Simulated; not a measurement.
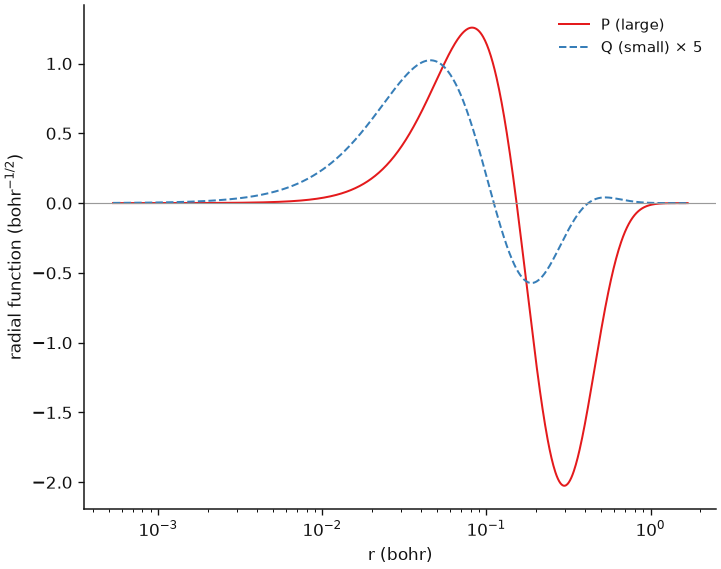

System: the Am⁴¹⁺ ion, configuration [Kr] 4d10 4f8 (open shells shared over both j by 2j + 1). The calculation used the in-house radial solver at this level: Dirac Kohn-Sham, PBE, spin-unpolarised, spherical densities, point nucleus.

The plot shows the large and small radial components of one occupied spinor.

Question: Which spinor (n, l, j) is it?

Answer: It is 4d3/2. The spinor has κ = 2: the large component has l = 2 and 1 radial node (r = 0.153 bohr), the small one has l = 1. The small component carries 0.36 % of the norm; ⟨r⟩ = 0.314 bohr and the eigenvalue is −2307 eV. The nodes of P give n − l − 1 and its extent picks the shell; Q has as many nodes as P for κ < 0 and one more for κ > 0.

Run time: the run behind this took 0.13 s (wall time) on one thread (processor not recorded).
